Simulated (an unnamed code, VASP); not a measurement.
# GaHNCl (H-GaN-Cl chair monolayer): VASP beside the unnamed code

One calculation is typed for both programs; each brings its own data sets and cutoff. How far apart do they land? The cell is taken from a series of runs on this material, whose earlier steps may have relaxed or scaled it; both programs get it as it stands.

Calculated with the unnamed code; plane waves, with VASP 6.6.1 beside it; single point at LDA.

**1. The structure**

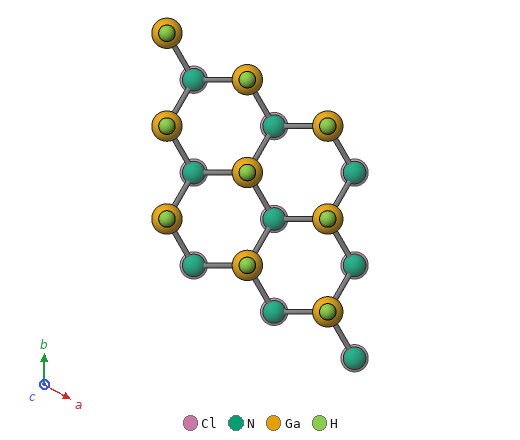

Start, viewed from above; chlorine pink, nitrogen teal, gallium orange, hydrogen green. 3×3×1 cells are drawn.

The cell holds 4 atoms: 1 Cl, 1 N, 1 Ga and 1 H. Its edges and angles: a = 3.184 Å, b = 3.185 Å, c = 38.803 Å, α = 90.0°, β = 90.0°, γ = 120.0°. Vacuum lies along c.

**2. The unnamed code: relaxation, LDA**

The unnamed code runs on its default PAW (the set named soft_2) files.

This run makes the geometry at which the two programs are then compared.

input.yaml

```yaml
crystal:
  lattice:
    - [3.1845, 0.0, 0.0]
    - [-1.59225, 2.7578578984, 0.0]
    - [0.0, 0.0, 38.8033333336]
  atoms:
    - { symbol: Cl, position: [0.6666666667, 0.3333333333, 0.4497036337] }
    - { symbol: "N", position: [0.6666666667, 0.3333333333, 0.4942874324] }
    - { symbol: Ga, position: [0.3333333333, 0.6666666667, 0.510866764] }
    - { symbol: H, position: [0.3333333333, 0.6666666667, 0.5502963663] }
  periodic: [true, true, false]
kpoints:
  mp_grid: { grid: [12, 12, 1] }
hamiltonian:
  xc: lda
scf:
  occupations: { method: fermi_dirac, width: 0.05 }
  convergence: { dr2_threshold: 1.0e-09 }
relax:
  f_tol: 0.004
  max_steps: 90
  cell: {}
output:
  write_potential: true
  write_density: true
  volumetric_format: npy
```

Started as:

```console
dft run input.yaml --threads 4 --pin off --max-ram 6144MiB --backend cpu --events-out ev --progress --plain --runs-dir out
```

Numbers of over 12 decimals in the logs are rounded to 6 here.

Log:

```text
Warning: relax.cell: scf.convergence.dr2_threshold = 1e-9 eV is looser than the 2.0692936309e-10 eV advised for a relaxation that steers and ends on the stress (1e-10 eV for each atom of the cell: 4, times the square of relax.cell.stress_2d_tol = 0.05 N/m over 13.9 Å (the atoms' height at the walk's start and 5 Å past either face), 3.596e-2 GPa, over a crystal's default 0.05). What an SCF threshold leaves in a stress goes as its square root, and in the free energy as the threshold itself, and one threshold admits the most on a small cell: [figures from the program's tests cut] Set scf.convergence.dr2_threshold to 2.0692936309e-10 eV or tighter. [rest of the remark cut]
Engine: dft, x86_64-unknown-linux-gnu
Pseudopotentials: kind: paw
Pseudopotential: Cl, paw, valence charge 7, recommended cutoff 420 eV (normal), Cl.paw
Pseudopotential: N, paw, valence charge 5, recommended cutoff 420 eV (normal), N.paw
Pseudopotential: Ga, paw, valence charge 13, recommended cutoff 420 eV (normal), Ga.paw
Pseudopotential: H, paw, valence charge 1, recommended cutoff 420 eV (normal), H.paw
Functional definition: SPW92
  exchange = slater_x
  correlation = pw_c
Crystal: 4 atoms, lattice volume = 340.786 Å³
Basis set: ecut = 420 eV, 6741 PW (Γ)
Bands: 17, of which v1, the nominal top of the filled ones, is band 13 counted from 1 (12 counted from 0)
Symmetry: 6 space group operations
Space group: P3m1 (ITA 156), of the structure as read, at distance tolerance 7.0e-5 Å
k-points: 19 of 144 (time reversal used)
Non-local potential: Cl, projectors of the file, l = 0: 2, l = 1: 2, l = 2: 2
Non-local potential: N, projectors of the file, l = 0: 2, l = 1: 2, l = 2: 1
Non-local potential: Ga, projectors of the file, l = 0: 2, l = 1: 2, l = 2: 3, l = 3: 1
Non-local potential: H, projectors of the file, l = 0: 2, l = 1: 1
PAW form: soft (Blöchl's): semilocal exchange-correlation on the pseudo side does not see the compensation charge
PAW frozen core: Cl, regenerated for the run's functional, and the local potential with it (the file was generated under x = pbe(κ = 0.804, μ = 0.219515), c = pbe(β = 0.066725))
PAW frozen core: N, regenerated for the run's functional, and the local potential with it (the file was generated under x = pbe(κ = 0.804, μ = 0.219515), c = pbe(β = 0.066725))
PAW frozen core: Ga, regenerated for the run's functional, and the local potential with it (the file was generated under x = pbe(κ = 0.804, μ = 0.219515), c = pbe(β = 0.066725))
PAW one-centre angular grid: Cl, 110 points (default); XC on 64 Gauss nodes
PAW one-centre angular grid: N, 110 points (default); XC on 64 Gauss nodes
PAW one-centre angular grid: Ga, 590 points (default); XC on 64 Gauss nodes
PAW one-centre angular grid: H, 110 points (default); XC on 64 Gauss nodes
Initial density: superposition of atomic densities (neutral atoms: chi_scale 0, normalization atom), corrected by the library's trained network
Initial wavefunctions: pseudopotential atomic-orbital guess
Functional: x = slater, c = lda
SCF iter   1: F=—  HF=-5140.104176 eV  |F-HF|=—  |Δ(HF+E_count)|=         —  Δρ=4.32e-3  dr2=6.94e-2  ethr=1.77e-3  ⟨swp⟩=12.2  Hψ=2768  notcnv=0
preconditioner: auto → Resta (q_TF=auto, 1.777 Å⁻¹)  ε∞=1.5  [insulator: Δε(μ)=1.596 eV  Ē_g=14.911 eV  σ=0.050 eV  W_gap=1.00  n_scr=20 (ndim 8)  ℏωp=10.3 eV  f_vac=0.816  D(μ)=0.00/eV (n_scr^D=0)  ε∞_Penn≈1.5  vacuum switching on, ρ_ref=1.6e-2 e/Å³]
SCF iter   2: F=—  HF=-5140.083499 eV  |F-HF|=—  |Δ(HF+E_count)|=   2.07e-2  Δρ=1.32e-3  dr2=3.86e-3  ethr=2.67e-4  ⟨swp⟩=4.5  Hψ=884  notcnv=0
SCF iter   3: F=—  HF=-5140.083735 eV  |F-HF|=—  |Δ(HF+E_count)|=   2.36e-4  Δρ=3.95e-4  dr2=4.85e-4  ethr=1.49e-5  ⟨swp⟩=3.3  Hψ=733  notcnv=0
SCF iter   4: F=—  HF=-5140.084122 eV  |F-HF|=—  |Δ(HF+E_count)|=   3.87e-4  Δρ=2.48e-4  dr2=5.81e-4  ethr=1.87e-6  ⟨swp⟩=3.3  Hψ=729  notcnv=0
SCF iter   5: F=—  HF=-5140.084074 eV  |F-HF|=—  |Δ(HF+E_count)|=   4.84e-5  Δρ=6.81e-5  dr2=3.39e-5  ethr=1.87e-6  ⟨swp⟩=3.1  Hψ=536  notcnv=0
SCF iter   6: F=—  HF=-5140.084086 eV  |F-HF|=—  |Δ(HF+E_count)|=   1.20e-5  Δρ=2.60e-5  dr2=1.70e-6  ethr=1.30e-7  ⟨swp⟩=2.6  Hψ=634  notcnv=0
SCF iter   7: F=—  HF=-5140.084044 eV  |F-HF|=—  |Δ(HF+E_count)|=   4.22e-5  Δρ=8.53e-6  dr2=2.03e-7  ethr=6.55e-9  ⟨swp⟩=2.5  Hψ=664  notcnv=0
[...]
preconditioner: auto → Resta (q_TF=auto, 1.772 Å⁻¹)  ε∞=1.5  [insulator: Δε(μ)=1.548 eV  Ē_g=14.614 eV  σ=0.050 eV  W_gap=1.00  n_scr=20 (ndim 8)  ℏωp=10.2 eV  f_vac=0.818  D(μ)=0.00/eV (n_scr^D=0)  ε∞_Penn≈1.5  vacuum switching on, ρ_ref=1.5e-2 e/Å³]
SCF iter   2: F=—  HF=-5140.120125 eV  |F-HF|=—  |Δ(HF+E_count)|=   6.21e-8  Δρ=7.90e-6  dr2=4.29e-7  ethr=2.20e-9  ⟨swp⟩=2.4  Hψ=501  notcnv=0
SCF iter   3: F=—  HF=-5140.120125 eV  |F-HF|=—  |Δ(HF+E_count)|=   6.27e-8  Δρ=4.77e-6  dr2=4.31e-8  ethr=1.65e-9  ⟨swp⟩=2.2  Hψ=418  notcnv=0
SCF iter   4: F=—  HF=-5140.120125 eV  |F-HF|=—  |Δ(HF+E_count)|=   3.17e-9  Δρ=2.12e-6  dr2=9.10e-9  ethr=1.66e-10  ⟨swp⟩=2.9  Hψ=559  notcnv=0
SCF iter   5: F=-5140.120125 eV  HF=-5140.120125 eV  |F-HF|=4.00e-11  |Δ(HF+E_count)|=   1.37e-9  Δρ=5.30e-7  dr2=3.15e-10  ethr=3.85e-12  ⟨swp⟩=9.0  Hψ=2665  notcnv=0
SCF 6 converged in 5 iterations: F = -5140.120125 eV  dr2 = 3.15e-10
relax step   6: F+E_penalty+E_count = -5140.12012450 eV  Δ(F+E_penalty+E_count) = -1.701e-5 eV  max|allowed force component| = 3.313e-4 eV/Å  Δτ_max = 0.0002 Å  P = -0.001 N/m  Ω = 346.729 Å³  energy of the carried Pulay correction = -1.885e-3 eV  fix = [c, alpha, beta]  reactions: c -0.000 N/m  (5 SCF iters, accepted)
Initial wavefunctions: pseudopotential atomic-orbital guess (no wavefunctions were taken with the density)
iter 1 solved again at ethr=9.89e-7 eV; its pass at ethr=3.10e-3 eV (dr2=2.57e-4 eV) is discarded
SCF iter   1: F=—  HF=-5140.120276 eV  |F-HF|=—  |Δ(HF+E_count)|=         —  Δρ=1.13e-4  dr2=1.75e-6  ethr=9.89e-7  ⟨swp⟩=4.5  Hψ=3861  notcnv=0
preconditioner: auto → Resta (q_TF=auto, 1.772 Å⁻¹)  ε∞=1.5  [insulator: Δε(μ)=1.549 eV  Ē_g=14.602 eV  σ=0.050 eV  W_gap=1.00  n_scr=20 (ndim 8)  ℏωp=10.2 eV  f_vac=0.818  D(μ)=0.00/eV (n_scr^D=0)  ε∞_Penn≈1.5  vacuum switching on, ρ_ref=1.5e-2 e/Å³]
SCF iter   2: F=—  HF=-5140.121426 eV  |F-HF|=—  |Δ(HF+E_count)|=   1.15e-3  Δρ=5.65e-5  dr2=6.48e-7  ethr=6.71e-9  ⟨swp⟩=3.3  Hψ=691  notcnv=0
SCF iter   3: F=—  HF=-5140.121960 eV  |F-HF|=—  |Δ(HF+E_count)|=   5.34e-4  Δρ=2.43e-5  dr2=2.61e-7  ethr=2.49e-9  ⟨swp⟩=2.8  Hψ=628  notcnv=0
SCF iter   4: F=—  HF=-5140.122201 eV  |F-HF|=—  |Δ(HF+E_count)|=   2.40e-4  Δρ=2.71e-6  dr2=5.95e-8  ethr=1.00e-9  ⟨swp⟩=2.7  Hψ=539  notcnv=0
SCF iter   5: F=—  HF=-5140.122207 eV  |F-HF|=—  |Δ(HF+E_count)|=   6.79e-6  Δρ=1.00e-6  dr2=2.16e-9  ethr=2.29e-10  ⟨swp⟩=2.9  Hψ=532  notcnv=0
iter 6 met the thresholds in force, and the SCF goes on: an eigenvalue changes by 1.079 meV, over its tolerance of 1.076 meV (output.eigenvalues, Limitations)
SCF iter   6: F=-5140.122211 eV  HF=-5140.122210 eV  |F-HF|=2.03e-7  |Δ(HF+E_count)|=   2.96e-6  Δρ=3.09e-7  dr2=2.93e-10  ethr=3.85e-12  ⟨swp⟩=17.5  Hψ=2949  notcnv=0
SCF iter   7: F=-5140.122211 eV  HF=-5140.122211 eV  |F-HF|=3.26e-8  |Δ(HF+E_count)|=   1.71e-7  Δρ=9.29e-8  dr2=3.66e-11  ethr=1.13e-12  ⟨swp⟩=7.7  Hψ=2235  notcnv=0
SCF 7 converged in 7 iterations: F = -5140.122211 eV  dr2 = 3.66e-11
relax step   7: F+E_penalty+E_count = -5140.12221055 eV  Δ(F+E_penalty+E_count) = -2.086e-3 eV  max|allowed force component| = 2.802e-4 eV/Å  Δτ_max = 0.0000 Å  P = +0.038 N/m  Ω = 346.729 Å³  fix = [c, alpha, beta]  reactions: c +0.000 N/m  stress off target by 3.79e-2 N/m on what of the cell is left free  SCF on the basis re-selected at this cell (its energy is not comparable with the rows above)  (7 SCF iters)
basis re-selected at this cell: Δ(F+E_penalty+E_count) = -2.086e-3 eV, ΔP = +0.039 N/m vs the last step (what re-selecting the basis moved, of the pressure what is left beyond the Pulay correction that the steps carried, after the strain that the cell walked since its last selection, with what the two solves' SCF thresholds leave and, on support functions, any second-order correction that the steps lacked; it is no m [...]
WARN: The output density's exchange-correlation potential varies sharply where the density is thin. Do not read a vacuum level from v_tot or v_xc, or from such a field of the output density. On a cell that repeats whose density bears no net charge and no dipole along the vacuum's axis use v_es (v_loc + v_h of the components); under efield.dipole_correction with no amplitude use v_es + v_field, which holds any externa [...]
SCF converged after 7 iterations
an eigenvalue changed by more than its tolerance at an iteration that met the thresholds in force, so the SCF went on 1 time: the last check found none over its tolerance
Free energy (F): -5140.122211 eV
Harris-Foulkes:  -5140.122211 eV  (|F-HF|=3.26e-8)
Internal energy: -5140.122211 eV  (E = F + TS)
E sigma→0 (E₀):  -5140.122211 eV
Fermi energy:    -4.626658 eV
--- Per-component energies (eV) ---
  E_band       = -396.814947
  E_kinetic    = 419.640379
  E_local      = -59436.136954  (includes V_loc(G=0)·N_el)
  E_nonlocal   = 507.731276
  E_hartree    = 29406.380136
  E_xc         = -241.120413
  E_vxc        = -265.173190  (∫ρ·V_xc dr)
  E_paw        = -2658.166424  (= ΣΔE_a)
  E_vpaw       = -435.636491  (= ΣTr[D̂ρ^β])
  E_aug_tail   = -0.001075  (compensation charges beyond the density's cutoff)
  E_ewald      = 26859.551850
  E_core_change = 1.999016  (= ΣΔE_core)
  E_smearing   = -0.000000  (= −TS)
  E_closure    = -0.000000  (closes the sum)
  Σ components = -5140.122211   (vs F -5140.122211, Δ=0.00e0)
--- Forces (eV/Å), atoms counted from 1 ---
  atom   1  Cl    -0.00000000     0.00000000     0.00027844
  atom   2  N     -0.00000000     0.00000000    -0.00001103
  atom   3  Ga    -0.00000000     0.00000000     0.00049069
  atom   4  H     -0.00000000     0.00000000     0.00031854
  max |Σ_I F_I| component: 1.08e-3 eV/Å
--- 2D stress c σ (N/m, compression-positive) ---
        0.037890      -0.000000      -0.000000
       -0.000000       0.037890      -0.000000
       -0.000000      -0.000000       0.000000
  P = ½ c Tr σ = 0.0379 N/m
--- Band table (eV; the first three rows and the last of 19) ---
  k-point 0: bands = [... 9 lower, -8.6010, -8.6010, -5.4311, -5.4311, -3.8826, -2.4570, -0.5409, -0.2114]
  k-point 1: bands = [... 9 lower, -8.9464, -8.6842, -5.7320, -5.5013, -3.6624, -2.2375, -0.4011, -0.0815]
  k-point 2: bands = [... 9 lower, -9.0250, -8.9034, -6.4430, -5.6858, -3.3097, -1.6551, -0.0342, 0.2950]
  k-point 18: bands = [... 9 lower, -11.2755, -9.1853, -8.2384, -7.1101, -2.6065, -0.7350, 1.0781, 1.5723]
  the weakly bound empty levels are not read free of the cell's end (no_gap_told)
--- Relaxed structure (6 steps of the walk, 6 accepted, 1 SCFs on fresh bases) ---
  F+E_penalty+E_count = -5140.12221055 eV   max|allowed force component| = 2.802e-4 eV/Å   (the final SCF, on the basis selected at the relaxed cell)
  cell:  # Å, volume = 346.7286 Å³
    - [3.212144, 0, 0]
    - [-1.606072, 2.781798, 0]
    - [0, 0, 38.8033333336]
  atoms:
    - { symbol: Cl, position: [0.666667, 0.333333, 0.448552] }
    - { symbol: N, position: [0.666667, 0.333333, 0.493928] }
    - { symbol: Ga, position: [0.333333, 0.666667, 0.511416] }
    - { symbol: H, position: [0.333333, 0.666667, 0.551258] }
```

The job ended after 22 s (4 threads of Intel Xeon Platinum 8375C at 2.90GHz (Ice Lake), shared host; peak memory 0.68 GiB).

Reading the cycles: dr2 is the Hartree energy of the density residual (eV), the measure of convergence; HF is the Harris–Foulkes estimate of the energy, which meets the free energy F at convergence.

(Continued in part 2 of 2.)

[Lines on the potential files, build, host, timing and source positions are cut from VASP's logs without a mark.]

[Logs are printed without paths, hosts, clocks, repeated set-up lines and the standing remarks that a program may print on its own settings, such as how far it seeks lower states.]

[Hosts, paths, dates, database ids (printed as entryN), source tags and the programs' standing remarks are cut or masked in the printed files.]
